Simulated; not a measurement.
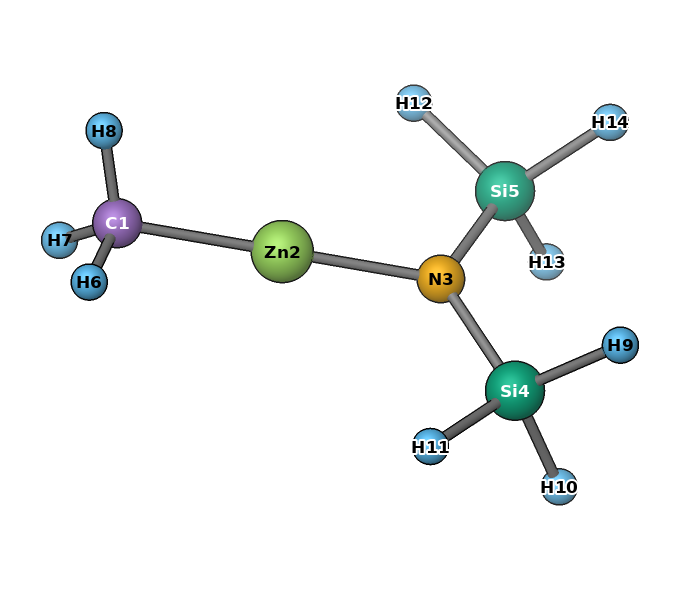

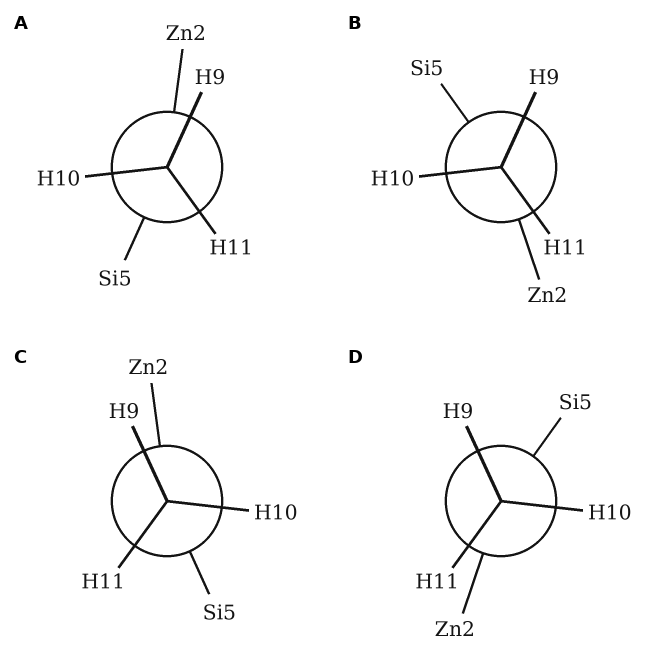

Atoms fade into the background with distance from the viewer. Bonds that would overlap in a projection are set slightly apart. Computed geometry: PBE0-D4/def2-TZVP optimisation.

### Which Newman projection shows the view along Si4–N3, with Si4 in front?

D. The torsion angle H9–Si4–N3–Zn2 is −120°, anticlinal.

Time and hardware: the PBE0-D4/def2-TZVP relaxation behind this took 19 s of wall time on one NVIDIA H100 GPU, with 2 threads of AMD EPYC 7R13. Shared host and GPU; development build.
